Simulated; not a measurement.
# Pd/AlN/Re, plane by plane

A film of AlN between Pd and Re, with empty space beyond the electrodes. The atoms were relaxed with PBE.

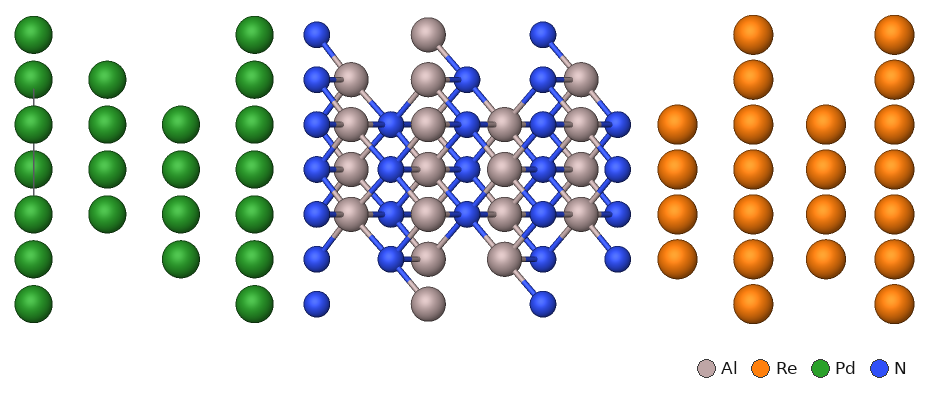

AlN has the rock-salt structure here. Left to right the picture shows four planes of Pd, nine planes that each hold Al or N, and four planes of Re. From its first to its last plane the AlN film measures 9.33 Å. Next to it the electrodes' nearest planes stand 1.93 Å away on the left and 1.86 Å on the right. To share one net in the plane, the materials are stretched (+) or compressed (−) along the interface: AlN by −3.2 % and Re by +0.6 %.

```
plane  atoms  distance to the next (Å)
    1   1 Pd                      2.29
    2   1 Pd                      2.28
    3   1 Pd                      2.29
    4   1 Pd                      1.93
    5    1 N                      1.06
    6   1 Al                      1.24
    7    1 N                      1.16
    8   1 Al                      1.20
    9    1 N                      1.17
   10   1 Al                      1.19
   11    1 N                      1.18
   12   1 Al                      1.14
   13    1 N                      1.86
   14   1 Re                      2.35
   15   1 Re                      2.25
   16   1 Re                      2.12
   17   1 Re
```

The run (relaxation of atoms, PBE, Al4Re4Pd4N5, 17 atoms, k-mesh 12×12×1, cutoff 420 eV) took 96 s on 4 threads of Arm Neoverse V1, shared host.
